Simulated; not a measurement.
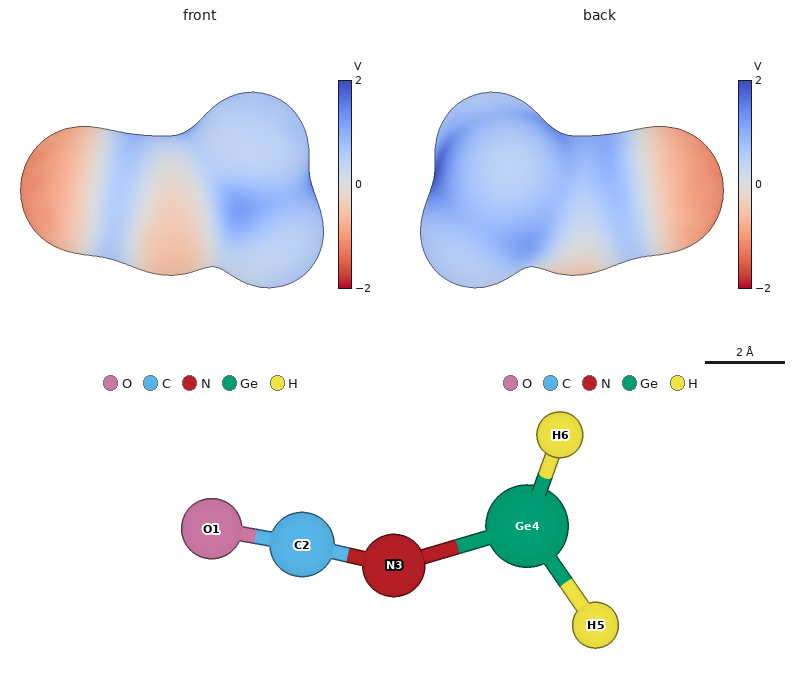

Figure. CH₂GeNO (SMILES O=C=[N][GeH2]) (doublet). The electrostatic potential painted on the density surface at 0.002 e/bohr³, seen from the front and from behind; the colour scale runs from red (negative) to blue (positive). The bare structure is drawn below in the same view.

Geometry: PBE0-D4/def2-TZVP.

Level of theory: UKS PBE0-D4/def2-TZVPP.

```yaml
atoms:
  - { symbol: O, position_ang: [1.3571, -2.0727, 1.3150] }
  - { symbol: C, position_ang: [0.8953, -1.2388, 0.6433] }
  - { symbol: N, position_ang: [0.4801, -0.3802, -0.0843] }
  - { symbol: Ge, position_ang: [-0.9691, 0.6575, -0.5060] }
  - { symbol: H, position_ang: [-0.7050, 1.1613, -1.9393] }
  - { symbol: H, position_ang: [-1.0163, 1.8087, 0.5252] }
```

> Describe the electrostatic potential map.

The most negative region (about −1.1 V) lies over O1, the most positive (about +1.7 V) over Ge4. O1 is a likely acceptor of a hydrogen bond.

The PBE0-D4/def2-TZVPP single point behind this (6 atoms in its input) took 2.6 s (wall time) on 4 threads of Arm Neoverse V1. The command was `dft run in.yaml --threads 4 --pin off --events-out ev --progress --plain --max-ram 10444MiB`. The host was shared, so the time is rough. The program was a development build.
